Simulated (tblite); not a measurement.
# Geometry relaxation, with input and output: C5H9NSi3 (part 1 of 4)

C5H9NSi3, computed with GFN2-xTB geometry optimisation, gas phase (tblite 0.8.0).

It belongs to a series of runs on one base structure; here: ring closed by a new Si-Si bond.

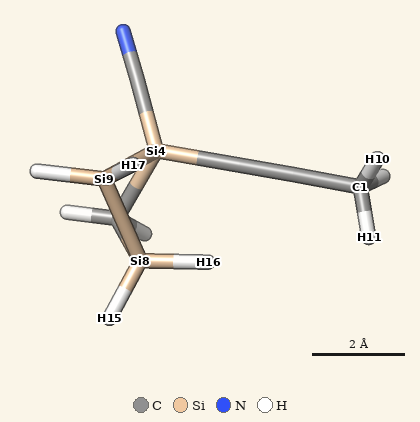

*The structure as given in the input (stick view, seen at a tilt; atoms are numbered from 1 in the order of the input).*

## Summary

- outcome: converged
- total energy: −632.1276 eV
- hardware: 1 CPU thread, shared host
- wall time: 3 s
- peak memory: 0.18 GiB

## Input
```
{"job": {"kind": "relax", "xc": "GFN2-xTB", "basis": "xTB"}, "charge": 0, "multiplicity": 1}
C      3.382600     0.023100     1.263500
C      2.064600     0.272000     0.628800
C      1.011500     0.455300     0.108100
Si    -0.616800     0.733800    -0.736400
C     -0.684800     2.158000    -1.790400
N     -0.750400     3.074400    -2.486300
C     -1.243800    -0.866200    -1.530300
Si    -1.344000    -1.486900     0.253900
Si    -2.337500     0.464600     0.688300
H      3.497100     0.779700     2.041900
H      3.442700    -1.033300     1.642300
H      4.183600     0.074000     0.491000
H     -2.211500    -0.753900    -2.025500
H     -0.411000    -1.352200    -2.065000
H     -2.138800    -2.674900     0.465500
H     -0.028100    -1.483100     0.932200
H     -2.153000     1.004700     2.024700
H     -3.671300     0.617200     0.082000
```

The first line tells a small driver script what to run in tblite; the rest is the geometry in Å.

Launch command:
```bash
OMP_NUM_THREADS=1 python <driver script> task.json out
```

## Log
```
step      E/eV     max force
  0    -630.54904    3.135
  1    -630.56662    6.877
  2    -630.92165    2.877
  3    -630.81322    9.872
  4    -631.21218    1.124
  5    -631.34139    1.111
  6    -631.51300    1.504
  7    -631.55120    0.904
  8    -631.60656    0.576
  9    -631.64870    1.090
 10    -631.70106    1.136
 11    -631.73283    0.572
 12    -631.75288    0.329
 13    -631.76581    0.448
 14    -631.77951    0.523
 15    -631.79640    0.372
 16    -631.81345    0.429
 17    -631.82670    0.358
 18    -631.83614    0.267
 19    -631.84491    0.207
 20    -631.85631    0.306
 21    -631.86947    0.384
 22    -631.88022    0.325
 23    -631.88703    0.178
 24    -631.89225    0.193
 25    -631.89906    0.362
 26    -631.90823    0.452
 27    -631.91707    0.314
 28    -631.92316    0.193
 29    -631.92759    0.201
 30    -631.93289    0.328
 31    -631.94059    0.400
 32    -631.95002    0.355
 33    -631.95845    0.334
 34    -631.96532    0.211
 35    -631.97135    0.321
 36    -631.97679    0.274
 37    -631.98205    0.219
 38    -631.98675    0.205
 39    -631.99020    0.226
 40    -631.99300    0.159
 41    -631.99564    0.150
 42    -631.99958    0.150
 43    -632.00219    0.180
 44    -632.00589    0.125
 45    -632.00872    0.120
 46    -632.01178    0.148
 47    -632.01464    0.159
 48    -632.01677    0.120
 49    -632.01817    0.142
 50    -632.02001    0.110
 51    -632.02235    0.145
 52    -632.02449    0.135
 53    -632.02602    0.092
 54    -632.02754    0.090
 55    -632.02875    0.079
 56    -632.02999    0.078
 57    -632.03127    0.119
 58    -632.03301    0.147
 59    -632.03582    0.158
 60    -632.04028    0.219
 61    -632.04590    0.236
 62    -632.05121    0.203
 63    -632.05529    0.160
 64    -632.05831    0.181
 65    -632.06139    0.188
 66    -632.06465    0.174
 67    -632.06820    0.235
 68    -632.07210    0.169
 69    -632.07682    0.183
 70    -632.07949    0.127
 71    -632.08094    0.118
 72    -632.08209    0.088
 73    -632.08330    0.075
 74    -632.08493    0.102
 75    -632.08731    0.107
 76    -632.08964    0.101
 77    -632.09159    0.113
 78    -632.09323    0.151
 79    -632.09526    0.103
 80    -632.09754    0.120
 81    -632.09954    0.120
 82    -632.10089    0.138
 83    -632.10240    0.100
 84    -632.10390    0.104
 85    -632.10568    0.209
 86    -632.10740    0.260
 87    -632.10962    0.195
 88    -632.11167    0.079
 89    -632.11299    0.083
 90    -632.11373    0.127
 91    -632.11457    0.088
 92    -632.11540    0.099
 93    -632.11632    0.075
 94    -632.11758    0.114
 95    -632.11874    0.094
 96    -632.11935    0.061
 97    -632.11974    0.058
 98    -632.12016    0.055
 99    -632.12085    0.068
100    -632.12139    0.054
101    -632.12201    0.063
102    -632.12260    0.053
103    -632.12326    0.062
104    -632.12380    0.052
105    -632.12410    0.048
106    -632.12428    0.031
107    -632.12441    0.043
108    -632.12449    0.028
109    -632.12457    0.019
110    -632.12467    0.023
111    -632.12475    0.031
112    -632.12487    0.028
113    -632.12499    0.028
114    -632.12510    0.025
115    -632.12519    0.023
116    -632.12530    0.033
117    -632.12541    0.021
118    -632.12551    0.025
119    -632.12558    0.025
120    -632.12565    0.023
121    -632.12572    0.018
122    -632.12580    0.015
123    -632.12586    0.014
124    -632.12589    0.012
125    -632.12593    0.012
126    -632.12597    0.012
127    -632.12602    0.014
128    -632.12608    0.015
129    -632.12613    0.015
130    -632.12618    0.014
131    -632.12621    0.016
132    -632.12626    0.017
133    -632.12632    0.018
134    -632.12639    0.019
135    -632.12649    0.027
136    -632.12661    0.033
137    -632.12675    0.037
138    -632.12687    0.033
139    -632.12694    0.019
140    -632.12698    0.018
141    -632.12701    0.016
142    -632.12705    0.020
143    -632.12709    0.021
144    -632.12714    0.019
145    -632.12718    0.016
146    -632.12723    0.017
147    -632.12728    0.024
148    -632.12734    0.026
149    -632.12740    0.022
150    -632.12743    0.013
151    -632.12745    0.011
152    -632.12747    0.010
153    -632.12749    0.018
154    -632.12752    0.022
155    -632.12755    0.018
156    -632.12758    0.010
157    -632.12759    0.008
```

## Trajectory as extended XYZ (Å, eV, eV/Å), 45 of the 158 frames kept, from step=0 to step=157
```
18
Properties=species:S:1:pos:R:3:forces:R:3 step=0 energy=-630.54904
C     3.3826    0.0231    1.2635   -0.6210  -0.6800  -0.8520
C     2.0646    0.2720    0.6288    2.7920  -0.5510   1.1000
C     1.0115    0.4553    0.1081   -1.5130   0.6870  -1.2140
Si   -0.6168    0.7338   -0.7364    0.7810   0.0740   0.4410
C    -0.6848    2.1580   -1.7904    0.3380   2.3550  -2.0410
N    -0.7504    3.0744   -2.4863   -0.0620  -0.4170   0.4200
C    -1.2438   -0.8662   -1.5303    1.5220  -0.3460   0.0480
Si   -1.3440   -1.4869    0.2539   -0.5220  -2.0910   0.8010
Si   -2.3375    0.4646    0.6883   -1.3470   1.0190   1.3840
H     3.4971    0.7797    2.0419    0.2950  -0.3620  -0.0600
H     3.4427   -1.0333    1.6423   -0.2820   1.0550   0.0180
H     4.1836    0.0740    0.4910   -0.5390   0.3500   0.5210
H    -2.2115   -0.7539   -2.0255    0.6330  -0.3430  -0.1880
H    -0.4110   -1.3522   -2.0650   -0.9920   0.0000  -0.5080
H    -2.1388   -2.6749    0.4655    0.0680  -0.5790  -0.0360
H    -0.0281   -1.4831    0.9322   -0.4080  -0.5450  -0.2230
H    -2.1530    1.0047    2.0247   -0.3000   0.2130   0.1240
H    -3.6713    0.6172    0.0820    0.1580   0.1600   0.2660
18
Properties=species:S:1:pos:R:3:forces:R:3 step=4 energy=-631.21218
C     3.3700    0.0107    1.2448   -0.0630   0.0930  -0.0390
C     2.0916    0.2622    0.6229    0.7130  -0.1420   0.1840
C     1.0404    0.4798    0.0911   -0.7220   0.4880  -0.7100
Si   -0.6012    0.7607   -0.7232    0.0030   0.5620   0.0400
C    -0.6543    2.2048   -1.8436    0.2780   0.7690  -0.7600
N    -0.7606    3.1278   -2.5201   -0.0170  -0.1950   0.1870
C    -1.1913   -0.8747   -1.4995    0.3980  -0.1810   0.2530
Si   -1.3776   -1.5557    0.2876   -0.5480  -0.0020   0.1170
Si   -2.3794    0.4902    0.7392    0.3480  -0.2990   0.0850
H     3.5149    0.7484    2.0303    0.1480  -0.0370   0.1120
H     3.4256   -0.9932    1.6511   -0.1570  -0.1300   0.1910
H     4.1635    0.0951    0.5097    0.1170   0.1680  -0.1410
H    -2.1534   -0.7767   -2.0271    0.5700  -0.1460   0.1480
H    -0.4467   -1.3682   -2.1136   -0.2060  -0.1370  -0.2610
H    -2.1501   -2.7411    0.4668   -0.1570  -0.8460   0.0060
H    -0.0530   -1.5232    0.9208   -0.2190  -0.5300  -0.0270
H    -2.1730    1.0283    2.0540   -0.2760   0.3360   0.4520
H    -3.6740    0.6312    0.0971   -0.2090   0.2290   0.1630
18
Properties=species:S:1:pos:R:3:forces:R:3 step=7 energy=-631.55120
C     3.3682    0.0114    1.2367    0.0660  -0.0090   0.0350
C     2.1023    0.2610    0.5960   -0.7250   0.3800  -0.3840
C     1.0613    0.5389    0.0393    0.5780   0.1130   0.1310
Si   -0.6013    0.8368   -0.7231   -0.1020  -0.1030  -0.2840
C    -0.5988    2.2649   -1.9200    0.0450   0.0220  -0.0130
N    -0.7721    3.1977   -2.5654    0.0720  -0.0470  -0.0180
C    -1.1211   -0.8913   -1.4476   -0.0010   0.0430  -0.1120
Si   -1.4568   -1.6097    0.3188   -0.0530  -0.1810  -0.2110
Si   -2.3741    0.4797    0.7860    0.1610  -0.0050   0.0450
H     3.5423    0.7246    2.0349   -0.0600   0.2190   0.1370
H     3.3975   -0.9821    1.6759   -0.0080  -0.1650  -0.0990
H     4.1648    0.1254    0.5067    0.1260  -0.1160  -0.0750
H    -2.0536   -0.8054   -2.0079   -0.1980   0.1700   0.1860
H    -0.4805   -1.3988   -2.1712    0.3420  -0.0210   0.4610
H    -2.1728   -2.8792    0.4669    0.1250  -0.0560  -0.0940
H    -0.1014   -1.6154    0.9108   -0.2990  -0.4150   0.0840
H    -2.2215    1.0802    2.1187   -0.2610   0.0230  -0.1260
H    -3.6913    0.6678    0.1329    0.1910   0.1470   0.3390
18
Properties=species:S:1:pos:R:3:forces:R:3 step=11 energy=-631.73283
C     3.3606    0.0247    1.2320   -0.1850   0.1080  -0.1100
C     2.0897    0.3199    0.5680    0.5300  -0.0380   0.2130
C     1.0882    0.6348   -0.0269   -0.1870   0.0840  -0.1190
Si   -0.6047    0.8535   -0.7750    0.2630   0.0100   0.2690
C    -0.5597    2.2953   -1.9638   -0.1540  -0.1410   0.0530
N    -0.7575    3.2298   -2.5993    0.1290  -0.0010  -0.0470
C    -1.0964   -0.8924   -1.4336   -0.1230  -0.0640   0.0810
Si   -1.5109   -1.6704    0.2850    0.0560   0.1220   0.1250
Si   -2.3233    0.4670    0.8153    0.0530   0.0010  -0.0470
H     3.5357    0.7438    2.0460   -0.0850  -0.2030  -0.2510
H     3.3731   -0.9918    1.6513   -0.1440   0.3030  -0.1700
H     4.1780    0.1102    0.5037   -0.1920  -0.0110   0.1750
H    -2.0441   -0.7821   -1.9625    0.0540  -0.0830  -0.2670
H    -0.4082   -1.4229   -2.0888   -0.0170   0.0530   0.0990
H    -2.1596   -2.9752    0.4347   -0.0820   0.0290  -0.2150
H    -0.2013   -1.7824    0.9325    0.0660  -0.2010   0.1330
H    -2.3144    1.1160    2.1274    0.0260  -0.0270   0.0180
H    -3.6540    0.7285    0.2424   -0.0070   0.0580   0.0590
18
Properties=species:S:1:pos:R:3:forces:R:3 step=14 energy=-631.77951
C     3.3463    0.0367    1.2207    0.1530  -0.0330   0.0190
C     2.1045    0.3426    0.5627   -0.3930   0.1590  -0.3070
C     1.1047    0.6601   -0.0389    0.2310  -0.0420   0.1060
Si   -0.5833    0.8530   -0.7622   -0.1890   0.0300  -0.0100
C    -0.5720    2.2875   -1.9671   -0.0950  -0.0330   0.0200
N    -0.7359    3.2268   -2.6071    0.1060  -0.1580   0.0500
C    -1.1053   -0.8946   -1.4234    0.0690   0.0730   0.0430
Si   -1.5151   -1.6740    0.2907   -0.0160  -0.0210   0.1370
Si   -2.3055    0.4673    0.8181   -0.0210   0.0680   0.0750
H     3.5236    0.7356    2.0287    0.0230   0.1790   0.1870
H     3.3486   -0.9688    1.6267   -0.1720  -0.1940   0.0660
H     4.1665    0.1048    0.5160    0.1790   0.0800  -0.1940
H    -2.0389   -0.7846   -1.9833    0.1770  -0.0970  -0.1380
H    -0.3893   -1.4217   -2.0509   -0.0740   0.0180   0.0210
H    -2.1647   -2.9860    0.3980   -0.1040   0.0830  -0.1960
H    -0.2175   -1.8467    0.9554    0.0540  -0.1090   0.0750
H    -2.3322    1.1185    2.1281    0.0970  -0.0260   0.0800
H    -3.6432    0.7498    0.2763   -0.0250   0.0240  -0.0340
18
Properties=species:S:1:pos:R:3:forces:R:3 step=18 energy=-631.83614
C     3.3477    0.0540    1.2052   -0.0760   0.0500  -0.0340
C     2.1172    0.3948    0.5245    0.2060  -0.0290   0.0860
C     1.1192    0.7102   -0.0715   -0.2410   0.0530  -0.1020
Si   -0.5958    0.8596   -0.7439   -0.0930  -0.0670   0.0100
C    -0.6042    2.2648   -1.9668    0.0420  -0.0040   0.0210
N    -0.6819    3.2027   -2.6213   -0.0030   0.0200  -0.0870
C    -1.1003   -0.8880   -1.3940    0.0760  -0.1050  -0.0060
Si   -1.5260   -1.6855    0.3242    0.0260   0.0240  -0.1280
Si   -2.2892    0.4812    0.8460   -0.1080  -0.0440   0.1050
H     3.5125    0.7495    2.0321    0.0470  -0.0830  -0.0800
H     3.2733   -0.9632    1.5998    0.0520   0.1170  -0.0500
H     4.1819    0.1142    0.5027   -0.0220  -0.0240   0.1210
H    -1.9837   -0.8114   -2.0356   -0.0020  -0.0140   0.1580
H    -0.3686   -1.4208   -1.9918    0.1960  -0.0340   0.0340
H    -2.2020   -2.9909    0.2957   -0.1160   0.1220  -0.0920
H    -0.2416   -1.9742    1.0034   -0.1320   0.0480  -0.0520
H    -2.3360    1.1207    2.1583    0.1440  -0.0010   0.1570
H    -3.6314    0.7889    0.3212    0.0040  -0.0290  -0.0620
18
Properties=species:S:1:pos:R:3:forces:R:3 step=21 energy=-631.86947
C     3.3429    0.0705    1.1921   -0.1290   0.0520  -0.1000
C     2.1212    0.4308    0.4963   -0.3100   0.1170  -0.1610
C     1.1086    0.7405   -0.0927    0.2160  -0.1520   0.2380
Si   -0.6315    0.8516   -0.7369    0.2980   0.1650   0.1780
C    -0.6159    2.2541   -1.9632    0.0310   0.1730  -0.1730
N    -0.6497    3.1806   -2.6404   -0.0170  -0.1560   0.0720
C    -1.0787   -0.9014   -1.3816    0.0910  -0.0420  -0.0040
Si   -1.5289   -1.6897    0.3185   -0.1730   0.0520   0.0110
Si   -2.3019    0.4816    0.8861    0.1300  -0.1720  -0.0250
H     3.5166    0.7521    2.0285   -0.0160  -0.0530  -0.0900
H     3.2391   -0.9480    1.5776    0.0680   0.1130  -0.0450
H     4.1956    0.1158    0.5103   -0.0810  -0.0190   0.0790
H    -1.9516   -0.8317   -2.0328   -0.0190  -0.1080   0.0320
H    -0.3157   -1.4264   -1.9481    0.0870   0.0190  -0.0070
H    -2.2500   -2.9612    0.2146   -0.1450   0.0190  -0.0330
H    -0.2810   -2.0354    1.0213   -0.0330   0.0490  -0.0100
H    -2.3039    1.1181    2.2063    0.0840  -0.0510   0.0270
H    -3.6239    0.8042    0.3325   -0.0840  -0.0060   0.0110
18
Properties=species:S:1:pos:R:3:forces:R:3 step=25 energy=-631.89906
C     3.3258    0.0939    1.1679    0.1210  -0.0360   0.0770
C     2.1224    0.4748    0.4686    0.2780  -0.1060   0.2060
C     1.1013    0.7643   -0.0976   -0.1750   0.0990  -0.0610
Si   -0.6304    0.8698   -0.7112   -0.1710  -0.0460  -0.1010
C    -0.6171    2.2477   -1.9719    0.0540  -0.1170   0.0900
N    -0.6227    3.1574   -2.6678   -0.0450   0.1050  -0.1310
C    -1.0421   -0.9065   -1.3620   -0.0060   0.0600   0.0620
Si   -1.5614   -1.6974    0.3183    0.0270  -0.0540  -0.0580
Si   -2.2947    0.4619    0.9197   -0.0250   0.0650  -0.0660
H     3.5119    0.7540    2.0132   -0.0540   0.0980   0.0210
H     3.2073   -0.9207    1.5474   -0.0100  -0.0600   0.0020
H     4.1975    0.1175    0.5182    0.0010   0.0370  -0.1340
H    -1.9091   -0.8729   -2.0279    0.1050  -0.0120  -0.0010
H    -0.2531   -1.4265   -1.9030   -0.0140   0.0830   0.0530
H    -2.3262   -2.9342    0.1284   -0.1160   0.0260   0.0420
H    -0.3354   -2.0972    1.0387   -0.1110   0.0400  -0.0110
H    -2.2628    1.1012    2.2489    0.0450  -0.1320  -0.1190
H    -3.6199    0.8193    0.3604    0.0960  -0.0500   0.1280
18
Properties=species:S:1:pos:R:3:forces:R:3 step=29 energy=-631.92759
C     3.3312    0.1132    1.1555   -0.0380   0.0070  -0.0230
C     2.1300    0.5112    0.4611   -0.1690  -0.0360  -0.0550
C     1.0912    0.7965   -0.0825    0.0820   0.0260   0.0820
Si   -0.6463    0.8857   -0.6990    0.0880  -0.0340  -0.0140
C    -0.6057    2.2394   -1.9824   -0.0050   0.0670  -0.0800
N    -0.6059    3.1260   -2.7100   -0.0270  -0.0500   0.0060
C    -1.0030   -0.9013   -1.3323   -0.0400  -0.1020  -0.0380
Si   -1.6025   -1.7148    0.3020   -0.0080  -0.0020   0.0010
Si   -2.2790    0.4431    0.9315   -0.0060   0.0010  -0.0260
H     3.4947    0.7822    2.0007    0.1060  -0.0560  -0.0090
H     3.1813   -0.9060    1.5161    0.1010   0.0280   0.0720
H     4.1974    0.1279    0.4944   -0.0250   0.0670   0.0210
H    -1.8436   -0.9212   -2.0252    0.0310   0.1100  -0.1650
H    -0.1796   -1.4010   -1.8357    0.0400   0.0210   0.0100
H    -2.4450   -2.8897    0.0488   -0.0300   0.0350   0.0710
H    -0.4224   -2.1498    1.0570   -0.0140  -0.0840   0.0560
H    -2.2001    1.0427    2.2634    0.0530  -0.0280   0.0680
H    -3.6013    0.8224    0.4248   -0.1380   0.0310   0.0240
```

Hardware used: one thread of Arm Neoverse N1. The machine was shared with other jobs.
